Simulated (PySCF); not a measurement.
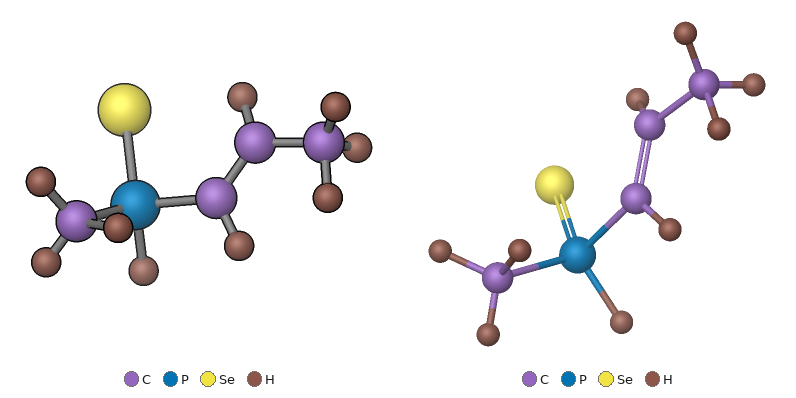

The same structure drawn twice, from different directions.

Geometry: a frame of a GFN2-xTB molecular-dynamics simulation, not a minimum.

Which formula does it have?

Answer. C₄H₉PSe, 15 atoms: 4 carbon, 9 hydrogen, 1 phosphorus and 1 selenium.

Give a SMILES string for it.

Answer. C/C=C/[P@@H](C)=[Se]

How many bonds of each kind are drawn?

Answer. 8 C–H, 2 C–C, 2 C–P, 1 P–Se, 1 P–H.

Name some functional groups or characteristic bonds that it holds.

Answer. Among them: alkene.

Does it have rings?

Answer. It has no ring.

Cost: the PBE0/pcSseg-1 NMR shielding run behind this (15 atoms in its input) took 55 s of wall time on one thread (processor not recorded).
